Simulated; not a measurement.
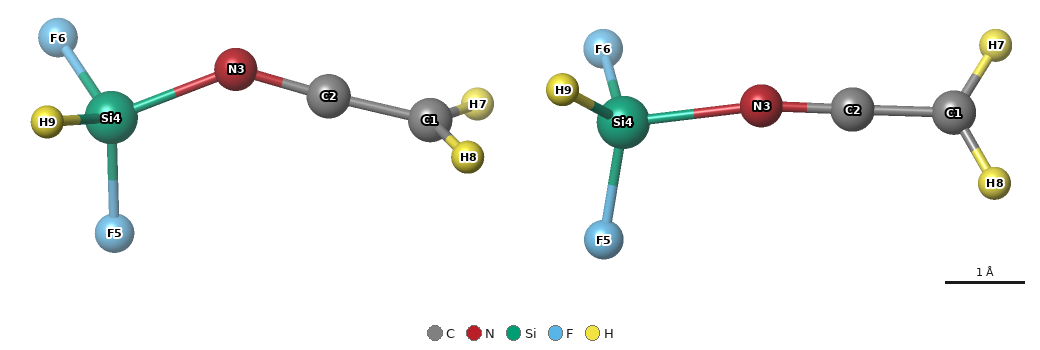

Two geometries of C₂H₃F₂NSi (coarse preliminary run), drawn at one scale. One is the start of a relaxation, the other its converged end. Style: ball-and-stick. Shown from a free direction.

Theory: RKS PBE-D4/def2-SVP. Settings: force threshold 0.03 eV/Å; at most 200 steps.

Which of the two is the end point?

Answer. The left one is the relaxed one. The start comes from a force field. The largest move after the best rigid fit is that of H7, 0.90 Å. By element the largest moves are H 0.90 Å, F 0.52 Å, N 0.47 Å, C 0.18 Å, Si 0.12 Å. Near-neighbour distances that change, for instance: Si4–H9 1.405 → 1.483 Å, C2–N3 1.159 → 1.227 Å, Si4–F5 1.558 → 1.625 Å, N3–Si4 1.795 → 1.729 Å. Bond angles that change, for instance: C2–N3–Si4 163.4° → 140.4°, N3–Si4–F5 108.3° → 112.4°, N3–Si4–F6 103.8° → 107.0°. After 14 accepted moves (16 points after the start) the energy has fallen by 0.593 eV. Largest force component: 5.6 eV/Å at the start, 0.015 eV/Å at the end. The line search rejected the trial steps at points 5, 9 of the run, counted from 0. The run took about 40 core-seconds on a shared host.
